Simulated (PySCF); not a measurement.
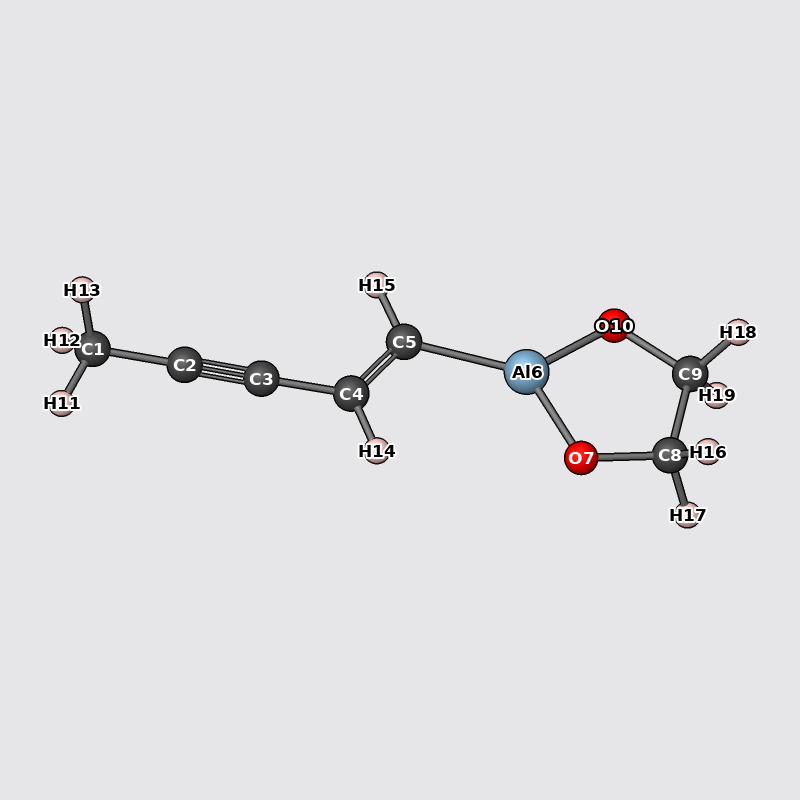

The questions are on Hirshfeld charges. Computed geometry: GFN2-xTB optimisation. No frequency run is at hand to confirm it as a minimum. Properties computed with PBE0/pcSseg-1, gas phase (PySCF 2.14.0).

### Which atom carries the highest charge (most positive or least negative)?

Al6 (0.64 e).

### And the lowest?

O7, O10 (−0.33 e).

Give the Hirshfeld charges atom by atom.

```
atom  value (e)
  C1      −0.09
  C2      −0.03
  C3      −0.07
  C4      −0.02
  C5      −0.19
 Al6       0.64
  O7      −0.33
  C8      −0.01
  C9      −0.01
 O10      −0.33
 H11       0.06
 H12       0.06
 H13       0.06
 H14       0.06
 H15       0.04
 H16       0.03
 H17       0.03
 H18       0.03
 H19       0.03
```

The geometry is semi-empirical. Around Al such bond lengths and angles can be off by a tenth of an ångström or more and by several degrees, and values that hang on the shape move with them.

The PBE0/pcSseg-1 NMR shielding run behind this (19 atoms in its input) took 48 s on one thread of Arm Neoverse V1, with a peak memory of 0.98 GiB. The host was shared, so the time is rough.
